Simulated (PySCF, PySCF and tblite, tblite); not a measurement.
# C6H7NO2S: a path driven as pyramidal inversion, and NMR exchange, part 2 of 2

PySCF and tblite. Atoms count from 0. Earlier steps stand in the parts before.

## 6. Shieldings, start: PBE0/pcSseg-1 in cyclohexane

Job settings and geometry (Å):

```
{"job": {"kind": "nmr", "xc": "PBE0", "basis": "pcSseg-1", "solvent": "cyclohexane", "pop": false}, "charge": 0, "multiplicity": 1}
C      2.719451    -0.324441     1.370810
C      2.442086     0.566737     0.428141
C      1.106803     0.797150    -0.073288
C      0.684002     1.683080    -1.031368
O     -0.649119     1.546877    -1.177144
C     -0.989977     0.577430    -0.318669
S     -2.748230     0.147676    -0.131893
C     -2.375426    -1.633046     0.170216
O     -3.325203     0.241917    -1.467797
N      0.001023     0.108324     0.367552
H      1.937695    -0.921645     1.807110
H      3.722206    -0.479647     1.728127
H      3.211310     1.177793    -0.023519
H      1.189735     2.403330    -1.639814
H     -1.985458    -2.071920    -0.741143
H     -3.300669    -2.123505     0.454097
H     -1.647227    -1.684080     0.969950
```

Log:

```text
coarse grid: 15720 points
cycle   1  E = -835.1580710086  dE =  2.192e+00  |g| = 1.018e+00  |ddm| = 4.179e+00
cycle   2  E = -834.3525288578  dE =  8.055e-01  |g| = 2.227e+00  |ddm| = 3.654e+00
cycle   3  E = -835.3506708310  dE = -9.981e-01  |g| = 2.483e-01  |ddm| = 3.029e+00
cycle   4  E = -835.3606585937  dE = -9.988e-03  |g| = 1.402e-01  |ddm| = 3.808e-01
cycle   5  E = -835.3646902768  dE = -4.032e-03  |g| = 3.842e-02  |ddm| = 1.399e-01
cycle   6  E = -835.3649968206  dE = -3.065e-04  |g| = 1.397e-02  |ddm| = 4.048e-02
cycle   7  E = -835.3650351307  dE = -3.831e-05  |g| = 4.218e-03  |ddm| = 1.296e-02
cycle   8  E = -835.3650384487  dE = -3.318e-06  |g| = 1.115e-03  |ddm| = 3.522e-03
final grid: 150008 points
cycle   9  E = -835.4465880011  dE = -1.872e-05  |g| = 1.520e-02  |ddm| = 3.911e-02
cycle  10  E = -835.4464943055  dE =  9.370e-05  |g| = 2.653e-02  |ddm| = 3.467e-02
cycle  11  E = -835.4466324564  dE = -1.382e-04  |g| = 3.283e-03  |ddm| = 2.432e-02
cycle  12  E = -835.4466347924  dE = -2.336e-06  |g| = 3.940e-04  |ddm| = 2.921e-03
cycle  13  E = -835.4466348209  dE = -2.851e-08  |g| = 1.732e-04  |ddm| = 4.605e-04
cycle  14  E = -835.4466348279  dE = -6.970e-09  |g| = 5.000e-05  |ddm| = 1.860e-04
cycle  15  E = -835.4466348284  dE = -5.114e-10  |g| = 1.931e-05  |ddm| = 5.982e-05
converged SCF energy = -835.4466348284

GIAO shielding tensors (ppm)
atom      isotropic    diamagn.    paramagn.     s11        s22        s33       span
  0 C       61.658     254.828    -193.170    -49.693     61.293    173.374    223.067
  1 C       55.241     253.046    -197.806    -60.703     64.233    162.192    222.896
  2 C       38.585     259.005    -220.420    -36.874     35.452    117.178    154.052
  3 C       40.578     256.155    -215.577    -29.337     44.188    106.883    136.220
  4 O        7.910     400.985    -393.075   -145.147    -54.151    223.028    368.175
  5 C       12.293     266.004    -253.711    -50.935     23.284     64.530    115.465
  6 S      155.864    1050.904    -895.041    -30.406     84.046    413.951    444.357
  7 C      136.438     253.702    -117.264    100.175    127.042    182.098     81.924
  8 O      299.016     391.528     -92.512     77.796    316.184    503.069    425.274
  9 N      -22.706     334.089    -356.795   -218.177    -79.682    229.739    447.917
 10 H       24.966      32.846      -7.880     22.536     23.120     29.242      6.706
 11 H       25.874      27.036      -1.162     23.825     24.930     28.867      5.042
 12 H       24.808      29.722      -4.914     22.370     24.228     27.825      5.455
 13 H       23.770      31.996      -8.227     21.233     24.157     25.919      4.687
 14 H       28.550      31.327      -2.777     25.989     27.374     32.286      6.297
 15 H       28.466      27.510       0.955     25.690     26.241     33.466      7.776
 16 H       28.262      31.892      -3.630     23.078     28.350     33.358     10.281
```

It took 58 s on 1 thread of Arm Neoverse N1, shared host; peak memory 1.1 GiB.

Key values: HOMO -6.80 eV, LUMO -0.92 eV; dipole 3.46 D.

## 7. Shieldings, saddle of leg 1: PBE0/pcSseg-1 in cyclohexane

Job settings and geometry (Å):

```
{"job": {"kind": "nmr", "xc": "PBE0", "basis": "pcSseg-1", "solvent": "cyclohexane", "pop": false}, "charge": 0, "multiplicity": 1}
C      2.778529    -0.320576     1.285706
C      2.474353     0.689831     0.481516
C      1.176590     0.856243    -0.130496
C      0.751347     1.847459    -0.968472
O     -0.552963     1.605386    -1.305010
C     -0.833591     0.475315    -0.643814
S     -2.389752    -0.239798    -0.755182
C     -2.553966    -1.776111     0.227317
O     -3.504267     0.322710    -1.566363
N      0.129820    -0.025717     0.067402
H      2.046466    -1.074449     1.517092
H      3.753893    -0.420652     1.728684
H      3.193643     1.458630     0.235045
H      1.215730     2.716962    -1.381740
H     -2.786855    -2.601954    -0.436539
H     -3.329106    -1.641638     0.974254
H     -1.569872    -1.871640     0.670600
```

Log:

```text
coarse grid: 15720 points
cycle   1  E = -835.1027070012  dE =  2.249e+00  |g| = 9.970e-01  |ddm| = 4.161e+00
cycle   2  E = -834.3372166524  dE =  7.655e-01  |g| = 2.167e+00  |ddm| = 3.180e+00
cycle   3  E = -835.2881011606  dE = -9.509e-01  |g| = 2.737e-01  |ddm| = 2.540e+00
cycle   4  E = -835.3007479432  dE = -1.265e-02  |g| = 1.485e-01  |ddm| = 4.152e-01
cycle   5  E = -835.3049182289  dE = -4.170e-03  |g| = 4.071e-02  |ddm| = 1.419e-01
cycle   6  E = -835.3052452574  dE = -3.270e-04  |g| = 1.485e-02  |ddm| = 4.204e-02
cycle   7  E = -835.3052873352  dE = -4.208e-05  |g| = 4.424e-03  |ddm| = 1.370e-02
cycle   8  E = -835.3052914188  dE = -4.084e-06  |g| = 8.912e-04  |ddm| = 3.859e-03
final grid: 150008 points
cycle   9  E = -835.3870076068  dE = -2.099e-05  |g| = 1.477e-02  |ddm| = 3.704e-02
cycle  10  E = -835.3869203992  dE =  8.721e-05  |g| = 2.547e-02  |ddm| = 3.187e-02
cycle  11  E = -835.3870498001  dE = -1.294e-04  |g| = 3.516e-03  |ddm| = 2.277e-02
cycle  12  E = -835.3870524587  dE = -2.659e-06  |g| = 3.576e-04  |ddm| = 3.197e-03
cycle  13  E = -835.3870524793  dE = -2.062e-08  |g| = 1.857e-04  |ddm| = 4.227e-04
cycle  14  E = -835.3870524874  dE = -8.084e-09  |g| = 4.366e-05  |ddm| = 1.893e-04
cycle  15  E = -835.3870524878  dE = -4.077e-10  |g| = 1.915e-05  |ddm| = 5.476e-05
converged SCF energy = -835.3870524878

GIAO shielding tensors (ppm)
atom      isotropic    diamagn.    paramagn.     s11        s22        s33       span
  0 C       63.089     254.977    -191.888    -47.648     63.540    173.375    221.023
  1 C       55.067     252.802    -197.735    -61.420     63.920    162.701    224.122
  2 C       38.323     257.928    -219.605    -39.016     36.626    117.357    156.373
  3 C       44.228     255.230    -211.002    -19.544     50.393    101.835    121.380
  4 O       44.219     400.304    -356.085    -75.647      3.198    205.107    280.754
  5 C       22.948     263.987    -241.040    -30.342     42.933     56.251     86.593
  6 S      309.128    1054.419    -745.291    125.401    237.914    564.067    438.667
  7 C      143.388     254.841    -111.452    117.149    126.871    186.145     68.996
  8 O      389.085     393.234      -4.149    186.975    213.154    767.125    580.150
  9 N       24.589     334.558    -309.970   -131.164    -16.178    221.109    352.273
 10 H       25.254      33.032      -7.778     22.876     23.243     29.644      6.769
 11 H       25.981      26.947      -0.966     23.937     25.014     28.992      5.055
 12 H       24.916      29.349      -4.432     22.603     24.310     27.836      5.233
 13 H       24.049      31.739      -7.690     21.809     24.328     26.009      4.200
 14 H       27.267      27.561      -0.294     22.814     25.880     33.107     10.293
 15 H       27.269      27.564      -0.294     22.816     25.883     33.109     10.293
 16 H       27.454      32.769      -5.315     21.381     27.107     33.876     12.495
```

Wall time 57 s (1 thread of Arm Neoverse N1, shared host); peak memory 1.1 GiB.

In short: HOMO -5.53 eV, LUMO -0.82 eV; dipole 3.72 D.

## 8. The path in numbers

Job settings and geometry (Å):

```
{"job": {"smiles": "C=Cc1coc(S(C)=O)n1", "charge": 0, "mult": 1, "motion": "inversion", "what": "sulfoxide", "atoms": [6], "drives": [{"terms": [["t", [8, 5, 7, 6], 0.3333333333333333], ["t", [5, 7, 8, 6], 0.3333333333333333], ["t", [7, 8, 5, 6], 0.3333333333333333]], "neg": true, "n": 8}], "study": "path", "level": {"kind": "nmr", "xc": "PBE0", "basis": "pcSseg-1", "solvent": "cyclohexane"}, "fields": [300, 400, 700], "first": 0, "seed": 43, "kind": "path"}, "charge": 0, "multiplicity": 1}
C      2.719451    -0.324441     1.370810
C      2.442086     0.566737     0.428141
C      1.106803     0.797150    -0.073288
C      0.684002     1.683080    -1.031368
O     -0.649119     1.546877    -1.177144
C     -0.989977     0.577430    -0.318669
S     -2.748230     0.147676    -0.131893
C     -2.375426    -1.633046     0.170216
O     -3.325203     0.241917    -1.467797
N      0.001023     0.108324     0.367552
H      1.937695    -0.921645     1.807110
H      3.722206    -0.479647     1.728127
H      3.211310     1.177793    -0.023519
H      1.189735     2.403330    -1.639814
H     -1.985458    -2.071920    -0.741143
H     -3.300669    -2.123505     0.454097
H     -1.647227    -1.684080     0.969950
```

Log:

```text
stationary points (kcal/mol above the start)
  n  kind          group   xTB      DFT    lowest mode
  0  minimum      C1       0.00     0.00      23.9
  1  saddle       Cs      53.31    37.64    -839.9
  2  minimum      C1       0.00     0.00      21.6

GFN2-xTB energies: T/K, barrier G, reaction G (kcal/mol), k forward, k back (1/s)
 150.00    52.26    -0.02   2.22e-64   2.06e-64
 200.00    52.31    -0.03   2.89e-45   2.69e-45
 250.00    52.36    -0.04   8.81e-34   8.21e-34
 298.15    52.41    -0.04   2.36e-26    2.2e-26
 350.00    52.48    -0.05   1.24e-20   1.16e-20
 400.00    52.55    -0.05   1.62e-16   1.51e-16
 500.00    52.71    -0.07   9.53e-11   8.91e-11

PBE0/pcSseg-1 + D3(BJ), IEF-PCM cyclohexane energies: T/K, barrier G, reaction G (kcal/mol), k forward, k back (1/s)
 150.00    36.60    -0.02   1.49e-41   1.37e-41
 200.00    36.64    -0.03   3.81e-28   3.52e-28
 250.00    36.69    -0.04   4.38e-20   4.06e-20
 298.15    36.75    -0.04    7.2e-15   6.68e-15
 350.00    36.81    -0.05   7.52e-11   6.99e-11
 400.00    36.88    -0.06   5.88e-08   5.47e-08
 500.00    37.04    -0.07   0.000672   0.000626
```

Barriers by level (kcal/mol; entropies in cal/(mol K)). Zero-point and thermal terms come from xTB in every row. ΔG‡ leaves symmetry out; the rate counts one path; effective ΔG‡, where given, is the barrier that would give that rate by Eyring's equation alone:

```tsv
level	ΔE‡	with zero-point	ΔH‡	ΔS‡	ΔG‡ (298 K)	ΔE of reaction	k at 298 K (1/s)	effective ΔG‡
GFN2-xTB	53.31	52.17	51.98	-1.5	52.41	0.00	2.4e-26	52.41
PBE0/pcSseg-1 + D3(BJ), IEF-PCM cyclohexane	37.64	36.50	36.31	-1.5	36.75	0.00	7.2e-15	36.75
```

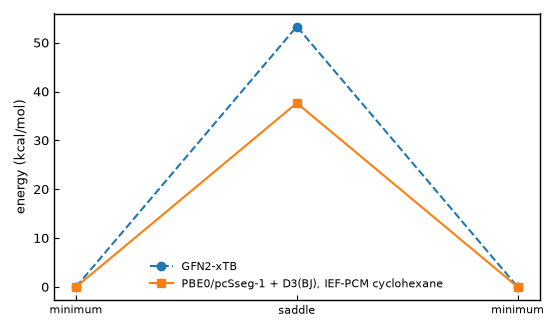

The xTB stationary points, at both levels.

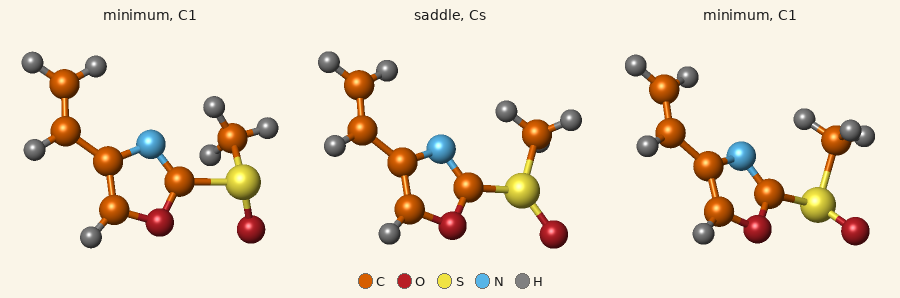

The stationary points in order.

## 9. Outcome

What follows sums up all 2 parts.

| quantity | value |
| --- | --- |
| barrier (PBE0/pcSseg-1 + D3(BJ), IEF-PCM cyclohexane) | ΔE‡ 37.6, ΔG‡(298 K) 36.8 kcal/mol |
| barrier (GFN2-xTB) | ΔE‡ 53.3 kcal/mol |
| rate at 298 K | 7.2e-15 s⁻¹ |
| end of the path | the start, renumbered or mirrored |
| stages that failed or stayed incomplete | 1 |

The barrier is 37.6 kcal/mol at the DFT level (xTB: 53.3); with thermal terms and the count of paths the DFT value gives a rate of 7.2e-15 s⁻¹ at 298 K. An error of 1.4 kcal/mol changes that rate tenfold. No two sites that the motion interchanges differ enough in shielding to show exchange.
